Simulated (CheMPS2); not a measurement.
# AuF (SMILES [F][Au]): a chain of runs

Wanted: a series of 20 runs (DMRG/ANO-RCC-MB) of AuF. The setting varied is the bond dimension. 

Program for the calculation: CheMPS2 1.8.12.

### Step 1. The structure to begin with

The species is AuF (2 atoms), meant as a singlet with charge 0. SMILES: `[F][Au]`. The shape is that of a PBE0-D4/def2-TZVP optimisation.

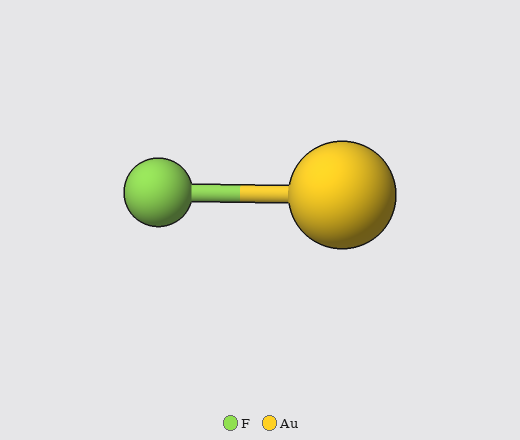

Viewed from a chosen angle; fluorine green, gold amber.

### Step 2. A single-point energy at DMRG/ANO-RCC-MB (ground state) (run 1)

The input, integrals.py:

```python
from pyscf import ao2mo, gto, mcscf, mp, scf
from pyscf.tools import fcidump

geom = [
    ("F", (0.839700, -0.327100, 0.415300)),
    ("Au", (-0.810300, 0.267000, -0.411300)),
]
mol = gto.M(
    atom=geom,
    basis="ano-rcc-mb",
    verbose=4,
    max_memory=2000,
)
print("basis functions = %d" % (mol.nao))
mf = scf.RHF(mol)
mf.conv_tol = 1e-10
mf.max_cycle = 200
mf.kernel()
if not mf.converged:
    mf = mf.newton().run(mf.mo_coeff, mf.mo_occ)
print("SCF energy = %.10f" % (mf.e_tot))
occ_no, mo = mcscf.addons.make_natural_orbitals(mp.MP2(mf, frozen=31).run())
mf.mo_coeff = mo
cas = mcscf.CASCI(mf, 17, 26)
h1, ecore = cas.get_h1eff()
fcidump.from_integrals("FCIDUMP", h1, cas.get_h2eff(), 17, 26, nuc=ecore, ms=0)
```

The input, dmrg.input:

```
FCIDUMP = FCIDUMP
GROUP = 0
MULTIPLICITY = 1
NELECTRONS = 26
IRREP = 0
EXCITATION = 0
SWEEP_STATES = 4, 5, 5
SWEEP_ENERGY_CONV = 1e-04, 1e-04, 1e-06
SWEEP_MAX_SWEEPS = 3, 4, 6
SWEEP_NOISE_PREFAC = 0.05, 0.005, 0.0
SWEEP_DVDSON_RTOL = 3e-04, 3e-04, 3e-05
NOCC = 0
NACT = 17
NVIR = 0
MOLCAS_FIEDLER = TRUE
PRINT_CORR = TRUE
TMP_FOLDER = .
```

On the command line:

```bash
python integrals.py && chemps2 --file=dmrg.input
```

The log of the run:

```text
$ python integrals.py

[... 176 lines left out ...]
***     Minimum energy           = -15438.2553000005
[... 22 lines left out ...]
***     Minimum energy           = -15438.4124582483
[... 22 lines left out ...]
***     Maximum discarded weight = 0.00471973197866469
[... 21 lines left out ...]
***     Maximum discarded weight = 0.00463550234184735
[... 29 lines left out ...]
***     Maximum discarded weight during the last sweep     = 0.00463520314792096
[... 191 lines left out ...]
    0.000000    0.000000    0.000000    0.000000    0.000000    0.000000    0.000000    0.000000
    0.000008    0.000002    0.000002    0.000015    0.000003    0.000000    0.000004    0.000055
    0.000008    0.000002    0.000002    0.000015    0.000003    0.000000    0.000056    0.000004
[... 13 lines of this table left out ...]
   -0.000000   -0.000000   -0.000000   -0.000000   -0.000000   -0.000000    0.000000    0.000000

   Columns 17 to 17

    0.000000
    0.000000
    0.000000
   -0.000000
    0.000000
   -0.000000
   -0.000000
   -0.000000
   -0.000000
   -0.000000
   -0.000000
   -0.000000
   -0.000000
   -0.000000
    0.000000
    0.000000
    0

--------------------------------------------------------
```

It took 35 s on 1 thread of Arm Neoverse N1, shared host; peak memory 0.12 GiB.

### Step 3. A single-point energy at DMRG/ANO-RCC-MB (ground state) (run 2)

The input, prepare.py:

```python
from pyscf import ao2mo, gto, mcscf, mp, scf
from pyscf.tools import fcidump

mol = gto.M(atom=[
    ("F", (0.839700, -0.327100, 0.415300)),
    ("Au", (-0.810300, 0.267000, -0.411300)),
], basis="ano-rcc-mb", spin=0, verbose=3, max_memory=2000)
print("nao: %d" % (mol.nao))
mf = scf.RHF(mol)
mf.conv_tol = 1e-10
mf.max_cycle = 200
mf.kernel()
if not mf.converged:
    mf = mf.newton().run(mf.mo_coeff, mf.mo_occ)
print("E(SCF): %.10f" % (mf.e_tot))
occ_no, mo = mcscf.addons.make_natural_orbitals(mp.MP2(mf, frozen=31).run())
mf.mo_coeff = mo
cas = mcscf.CASCI(mf, 17, 26)
h1, ecore = cas.get_h1eff()
fcidump.from_integrals("FCIDUMP", h1, cas.get_h2eff(), 17, 26, nuc=ecore, ms=0)
```

The input, chemps2.input:

```
FCIDUMP = FCIDUMP
GROUP = 0
MULTIPLICITY = 1
NELECTRONS = 26
IRREP = 0
EXCITATION = 0
SWEEP_STATES = 5, 10, 10
SWEEP_ENERGY_CONV = 1e-04, 1e-04, 1e-06
SWEEP_MAX_SWEEPS = 3, 4, 6
SWEEP_NOISE_PREFAC = 0.05, 0.005, 0.0
SWEEP_DVDSON_RTOL = 3e-04, 3e-04, 3e-05
NOCC = 0
NACT = 17
NVIR = 0
MOLCAS_FIEDLER = TRUE
PRINT_CORR = TRUE
TMP_FOLDER = .
```

On the command line:

```bash
python prepare.py && chemps2 --file=chemps2.input
```

The log of the run:

```text
$ python prepare.py
nao: 48
converged SCF energy = -15438.3745018628
E(SCF): -15438.3745018628
E(RMP2) = -15438.4279152975  E_corr = -0.0534134346298073
E(SCS-RMP2) = -15438.4298559631  E_corr = -0.0553541002290313

$ chemps2 --file=chemps2.input

Running chemps2 version 1.8.12 () with the following options:

[... 116 lines left out ...]
***     Minimum energy           = -15438.4073720469
[... 36 lines left out ...]
***     Minimum energy           = -15438.4123981171
[... 30 lines left out ...]
***     Maximum discarded weight = 0.000223897289220664
[... 36 lines left out ...]
***     Maximum discarded weight = 0.000369807323473434
[... 37 lines left out ...]
***     Maximum discarded weight during the last sweep     = 0.000369177906776072
[... 191 lines left out ...]
    0.000003    0.000001    0.000005    0.000006    0.000005    0.000047    0.000037    0.000017
    0.000006    0.000002    0.000010    0.000012    0.000010    0.000021    0.000008    0.000032
    0.000010    0.000015    0.000001    0.000014    0.000004    0.000029    0.000106    0.000002
[... 13 lines of this table left out ...]
    0.000000    0.000000    0.000000    0.000000    0.000000    0.000000    0.000000    0.000000

   Columns 17 to 17

    0.000000
    0.000000
    0.000000
    0.000000
    0.000000
    0.000000
    0.000000
    0.000000
    0.000000
    0.000000
    0.000000
    0.000000
    0.000000
    0.000000
    0.000000
    0.000000
    0

--------------------------------------------------------
```

It took 38 s on 1 thread of Arm Neoverse N1, shared host; peak memory 0.12 GiB.

Runs 3 to 12 aren't shown in full; the table further down has their settings and results.

### Step 4. The triplet: the energy at DMRG/ANO-RCC-MB (ground state) (run 13)

The input, prepare.py:

```python
from pyscf import ao2mo, gto, mcscf, mp, scf
from pyscf.tools import fcidump

geom = """
F      0.839700    -0.327100     0.415300
Au    -0.810300     0.267000    -0.411300
"""
mol = gto.M(
    atom=geom,
    basis="ano-rcc-mb",
    spin=2,
    verbose=3,
)
print("nao                           : %d" % (mol.nao))
mf = scf.ROHF(mol)
mf.conv_tol = 1e-10
mf.max_cycle = 200
mf.kernel()
if not mf.converged:
    mf = mf.newton().run(mf.mo_coeff, mf.mo_occ)
print("E(SCF)                        : %.10f" % (mf.e_tot))
# rotate to MP2 natural orbitals
occ_no, mo = mcscf.addons.make_natural_orbitals(mp.MP2(mf.to_uhf(), frozen=31).run())
mf.mo_coeff = mo
# write the integrals of the correlated orbitals
cas = mcscf.CASCI(mf, 17, 26)
h1, ecore = cas.get_h1eff()
fcidump.from_integrals("FCIDUMP", h1, cas.get_h2eff(), 17, 26, nuc=ecore, ms=2)
```

The input, chemps2.input:

```
FCIDUMP = FCIDUMP
GROUP = 0
MULTIPLICITY = 3
NELECTRONS = 26
IRREP = 0
EXCITATION = 0
SWEEP_STATES = 10, 20, 20
SWEEP_ENERGY_CONV = 1e-04, 1e-04, 1e-06
SWEEP_MAX_SWEEPS = 3, 4, 6
SWEEP_NOISE_PREFAC = 0.05, 0.005, 0.0
SWEEP_DVDSON_RTOL = 3e-05, 3e-05, 3e-06
NOCC = 0
NACT = 17
NVIR = 0
MOLCAS_FIEDLER = TRUE
PRINT_CORR = TRUE
TMP_FOLDER = .
```

On the command line:

```bash
python prepare.py && chemps2 --file=chemps2.input
```

The log of the run:

```text
$ python prepare.py
nao                           : 48
converged SCF energy = -15438.2041408389
E(SCF)                        : -15438.2041408389
E(UMP2) = -15438.2254645887  E_corr = -0.0213237498560213
E(SCS-UMP2) = -15438.2273091326  E_corr = -0.0231682937566588

$ chemps2 --file=chemps2.input

Running chemps2 version 1.8.12 () with the following options:

[... 116 lines left out ...]
***     Minimum energy           = -15438.2332322055
[... 36 lines left out ...]
***     Minimum energy           = -15438.2365400196
[... 30 lines left out ...]
***     Maximum discarded weight = 3.45691919436019e-05
[... 36 lines left out ...]
***     Maximum discarded weight = 3.45341705756522e-05
[... 37 lines left out ...]
***     Maximum discarded weight during the last sweep     = 3.5151388891281e-05
[... 191 lines left out ...]
    0.000000    0.000001    0.000000    0.000000    0.000062    0.000002    0.000016    0.000013
    0.000015    0.000013    0.000013    0.000019    0.000022    0.000003    0.000139    0.000016
    0.000001    0.000011    0.000006    0.000016    0.000023    0.000015    0.000022    0.000108
[... 13 lines of this table left out ...]
    0.000000    0.000000    0.000000    0.000000    0.000000    0.000000    0.000000    0.000000

   Columns 17 to 17

    0.000000
    0.000000
    0.000000
    0.000000
   -0.000000
    0.000000
    0.000000
    0.000000
    0.000000
    0.000000
    0.000000
    0.000000
    0.000000
    0.000000
    0.000000
    0.000000
    0

--------------------------------------------------------
```

Wall time 52 s (1 thread of Arm Neoverse N1, shared host); peak memory 0.13 GiB.

Runs 14 to 19 aren't shown in full; the table further down has their settings and results.

### Step 5. The triplet: the energy at DMRG/ANO-RCC-MB (ground state) (run 20)

The input, integrals.py:

```python
from pyscf import ao2mo, gto, mcscf, mp, scf
from pyscf.tools import fcidump

mol = gto.M(atom="""
F      0.839700    -0.327100     0.415300
Au    -0.810300     0.267000    -0.411300
""", basis="ano-rcc-mb", spin=2, verbose=3, max_memory=2000)
print("basis functions = %d" % (mol.nao))
mf = scf.ROHF(mol)
mf.conv_tol = 1e-10
mf.max_cycle = 200
mf.kernel()
if not mf.converged:
    mf = mf.newton().run(mf.mo_coeff, mf.mo_occ)
print(f"SCF energy = {mf.e_tot:.10f}")
# rotate to MP2 natural orbitals
occ_no, mo = mcscf.addons.make_natural_orbitals(mp.MP2(mf.to_uhf(), frozen=31).run())
mf.mo_coeff = mo
# FCIDUMP for the DMRG program
cas = mcscf.CASCI(mf, 17, 26)
h1, ecore = cas.get_h1eff()
fcidump.from_integrals("FCIDUMP", h1, cas.get_h2eff(), 17, 26, nuc=ecore, ms=2)
```

The input, dmrg.input:

```
FCIDUMP = FCIDUMP
GROUP = 0
MULTIPLICITY = 3
NELECTRONS = 26
IRREP = 0
EXCITATION = 0
SWEEP_STATES = 150, 300, 300
SWEEP_ENERGY_CONV = 1e-04, 1e-04, 1e-06
SWEEP_MAX_SWEEPS = 3, 4, 6
SWEEP_NOISE_PREFAC = 0.05, 0.005, 0.0
SWEEP_DVDSON_RTOL = 3e-05, 3e-05, 3e-06
NOCC = 0
NACT = 17
NVIR = 0
MOLCAS_FIEDLER = TRUE
PRINT_CORR = TRUE
TMP_FOLDER = .
```

On the command line:

```bash
python integrals.py && chemps2 --file=dmrg.input
```

The log of the run:

```text
$ python integrals.py
basis functions = 48
converged SCF energy = -15438.2041408389
SCF energy = -15438.2041408389
E(UMP2) = -15438.2254645887  E_corr = -0.0213237498560213
E(SCS-UMP2) = -15438.2273091326  E_corr = -0.0231682937566588

$ chemps2 --file=dmrg.input

Running chemps2 version 1.8.12 () with the following options:

[... 101 lines left out ...]
***     Minimum energy           = -15438.2406979117
[... 14 lines left out ...]
***     Minimum energy           = -15438.240729572
[... 15 lines left out ...]
***     Maximum discarded weight = 6.80741810048787e-11
[... 20 lines left out ...]
***     Minimum energy           = -15438.240733341
[... 15 lines left out ...]
***     Maximum discarded weight during the last sweep     = 7.47895306664682e-10
[... 191 lines left out ...]
    0.000002    0.000002    0.000002    0.000002    0.000057    0.000005    0.000014    0.000018
    0.000010    0.000010    0.000009    0.000018    0.000014    0.000009    0.000111    0.000025
    0.000002    0.000015    0.000008    0.000022    0.000014    0.000053    0.000008    0.000167
[... 13 lines of this table left out ...]
    0.000000    0.000000    0.000000    0.000000    0.000000    0.000000    0.000000    0.000000

   Columns 17 to 17

    0.000000
    0.000000
    0.000000
    0.000000
    0.000000
    0.000000
    0.000000
    0.000000
    0.000000
    0.000000
    0.000000
    0.000000
    0.000000
    0.000000
    0.000000
    0.000000
    0

--------------------------------------------------------
```

Wall time 5.8 min (1 thread of Arm Neoverse N1, shared host); peak memory 0.13 GiB.

### Step 6. The series

```csv
run,bond dimension,bond dims,partner,energy (Eh),wall time
1,5,"(4, 5)",base,-15438.415497,35 s
2,10,"(5, 10)",base,-15438.425042,38 s
3,20,"(10, 20)",base,-15438.437764,42 s
4,35,"(17, 35)",base,-15438.442570,46 s
5,50,"(25, 50)",base,-15438.442881,53 s
6,75,"(37, 75)",base,-15438.442953,66 s
7,100,"(50, 100)",base,-15438.442961,60 s
8,150,"(75, 150)",base,-15438.442963,87 s
9,200,"(100, 200)",base,-15438.442963,2.2 min
10,300,"(150, 300)",base,-15438.442963,3.6 min
11,5,"(4, 5)",triplet,-15438.225588,35 s
12,10,"(5, 10)",triplet,-15438.229416,41 s
13,20,"(10, 20)",triplet,-15438.238020,52 s
14,35,"(17, 35)",triplet,-15438.240459,59 s
15,50,"(25, 50)",triplet,-15438.240624,69 s
16,75,"(37, 75)",triplet,-15438.240692,88 s
17,100,"(50, 100)",triplet,-15438.240716,1.9 min
18,150,"(75, 150)",triplet,-15438.240729,1.9 min
19,200,"(100, 200)",triplet,-15438.240731,3.7 min
20,300,"(150, 300)",triplet,-15438.240733,5.8 min
```

Convergence of the total energy of singlet AuF with the bond dimension, against the last point:

```csv
bond dimension,from the last (mEh),wall time
5,+27.465,35 s
10,+17.921,38 s
20,+5.199,42 s
35,+0.392,46 s
50,+0.082,53 s
75,+0.010,66 s
100,+0.001,60 s
150,+0.000,87 s
200,+0.000,2.2 min
300,+0.000,3.6 min
```

Convergence of the vertical energy of the triplet above the singlet of singlet AuF with the bond dimension, against the last point:

```csv
bond dimension,from the last (eV),wall time
5,-0.3353,70 s
10,-0.1797,79 s
20,-0.0676,94 s
35,-0.0032,1.7 min
50,+0.0007,2 min
75,+0.0009,2.6 min
100,+0.0004,2.9 min
150,+0.0001,3.4 min
200,+0.0001,5.9 min
300,+0.0000,9.3 min
```

### Step 7. Summary of results

| quantity | value |
| --- | --- |
| triplet, run 20: total energy | -15438.24073 Eh |
| vertical energy of the triplet above the singlet (run 1, bond dimension 5) | 5.168 eV |
| vertical energy of the triplet above the singlet (run 3, bond dimension 20) | 5.435 eV |
| vertical energy of the triplet above the singlet (run 4, bond dimension 35) | 5.500 eV |
| vertical energy of the triplet above the singlet (run 5, bond dimension 50) | 5.504 eV |
| vertical energy of the triplet above the singlet (run 6, bond dimension 75) | 5.504 eV |
| vertical energy of the triplet above the singlet (run 8, bond dimension 150) | 5.503 eV |
| vertical energy of the triplet above the singlet (run 9, bond dimension 200) | 5.503 eV |
| vertical energy of the triplet above the singlet (run 10, bond dimension 300) | 5.503 eV |

For the total energy of singlet AuF to stay within 10 mEh of the last point, 20 is the first point of the series from which all later ones do (42 s against 3.6 min). For the total energy of singlet AuF to stay within 2 mEh of the last point, 35 is the first point of the series from which all later ones do (46 s against 3.6 min). For the vertical energy of the triplet above the singlet of singlet AuF to stay within 0.1 eV of the last point, 20 is the first point of the series from which all later ones do (94 s against 9.3 min). For the vertical energy of the triplet above the singlet of singlet AuF to stay within 0.02 eV of the last point, 35 is the first point of the series from which all later ones do (1.7 min against 9.3 min). In runs 1, 2, 3, 4, 5, 6, 7, 8 and more the basis is minimal, so the values are rough. In runs 1, 2, 3, 4, 5, 6, 7, 8 and more relativity is left out where basis or elements ask for it. All runs together took 32 min, the longest 5.8 min.
